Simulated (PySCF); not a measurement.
**Fe: atomic calculation**

Fe, configuration 1s2 2s2 2p6 3s2 3p6 3d8, multiplicity 3. Computed at this level: unrestricted PBE, x2c-TZVPPall plus 1 even-tempered diffuse shell per l, spin-free X2C-1e, Gaussian nucleus (PySCF).

Summary:

- outcome: converged
- total energy: −1272.2534 hartree
- ⟨S²⟩: 2.022
- ⟨L²⟩: 12.06
- SCF iterations: 10
- hardware: 1 CPU thread, shared host
- CPU time: 3.3 s (integrals apart)

Remarks:

The driver held the occupations shell by shell, and empty s levels lie below the filled 3d. The script shown fixes the counts by irreducible representation only, so by itself it can fall to another configuration. This is not the ground configuration of the species.

Input:
```python
from pyscf import gto, scf, dft, mp, cc
import basis_set_exchange as bse
mol = gto.M(atom="Fe 0 0 0", charge=0, spin=2, symmetry="D2h",
            basis=gto.basis.parse(bse.get_basis("x2c-TZVPPall", elements=["Fe"], fmt="nwchem", augment_diffuse=1)),
            nucmod="G")
mf = dft.UKS(mol, xc="PBE").sfx2c1e()
mf.irrep_nelec = {'Ag': (5, 3), 'B1g': (1, 1), 'B2g': (1, 1), 'B3g': (1, 1), 'B1u': (2, 2), 'B2u': (2, 2), 'B3u': (2, 2)}
mf.kernel()
```

The script is an equivalent of what the driver set up; the driver started from orbitals of its own, so the log can be shorter than this script's would be, and it computed the properties (radii, ⟨L²⟩, response) afterwards. It held the occupations shell by shell, which the script's counts by irreducible representation don't always enforce.

Output (extracts):
```
damping factor = 0
level_shift factor = 0
DIIS = <class 'pyscf.scf.diis.CDIIS'>
diis_start_cycle = 1
diis_space = 10
diis_damp = 0
SCF conv_tol = 1e-09
SCF conv_tol_grad = None
number electrons alpha = 14  beta = 12
XC functionals = PBE
    J. P. Perdew, K. Burke, and M. Ernzerhof.,  Phys. Rev. Lett. 77, 3865 (1996)
    J. P. Perdew, K. Burke, and M. Ernzerhof.,  Phys. Rev. Lett. 78, 1396 (1997)
    J. P. Perdew, K. Burke, and M. Ernzerhof.,  Phys. Rev. Lett. 77, 3865 (1996)
    J. P. Perdew, K. Burke, and M. Ernzerhof.,  Phys. Rev. Lett. 78, 1396 (1997)
cycle= 1 E= -1271.6038682083  delta_E= 0.624  |g|= 1.44  |ddm|= 0.879
cycle= 2 E= -1269.61740520562  delta_E= 1.99  |g|= 3.52  |ddm|= 1.49
cycle= 3 E= -1271.8882666088  delta_E= -2.27  |g|=  1.1  |ddm|= 0.761
cycle= 4 E= -1272.24116848784  delta_E= -0.353  |g|= 0.229  |ddm|= 0.541
cycle= 5 E= -1272.24118691803  delta_E= -1.84e-05  |g|= 0.207  |ddm|= 0.0588
cycle= 6 E= -1272.25119502013  delta_E= -0.01  |g|= 0.09  |ddm|= 0.0573
cycle= 7 E= -1272.25335878826  delta_E= -0.00216  |g|= 0.00606  |ddm|= 0.0346
cycle= 8 E= -1272.25336770761  delta_E= -8.92e-06  |g|= 0.00149  |ddm|= 0.00177
cycle= 9 E= -1272.25336835649  delta_E= -6.49e-07  |g|= 1.43e-05  |ddm|= 0.00066
cycle= 10 E= -1272.25336835668  delta_E= -1.91e-10  |g|= 1.98e-06  |ddm|= 2.26e-05
converged SCF energy = -1272.25336835668  <S^2> = 2.0218701  2S+1 = 3.0145448
```

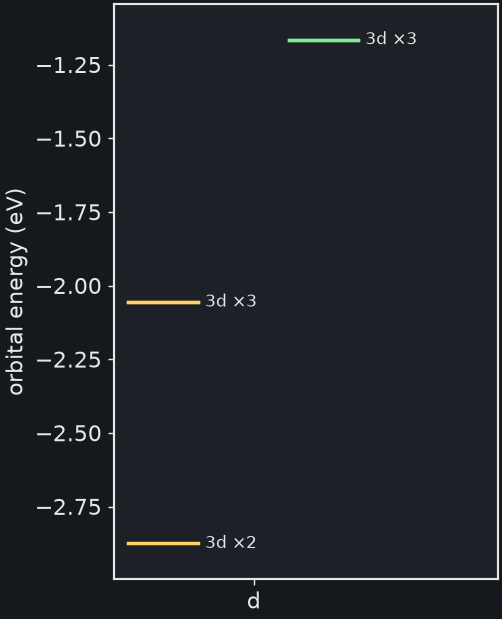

*Orbital energies of the mean field, from the top down to −2.87 eV, by angular momentum, α spin at the left of each column and β at the right; ×n counts the orbitals under one label. Empty levels that the record names by l alone aren't drawn.*

The highest filled orbital is 3d β at −1.16 eV, the lowest empty one s α at −3.83 eV.
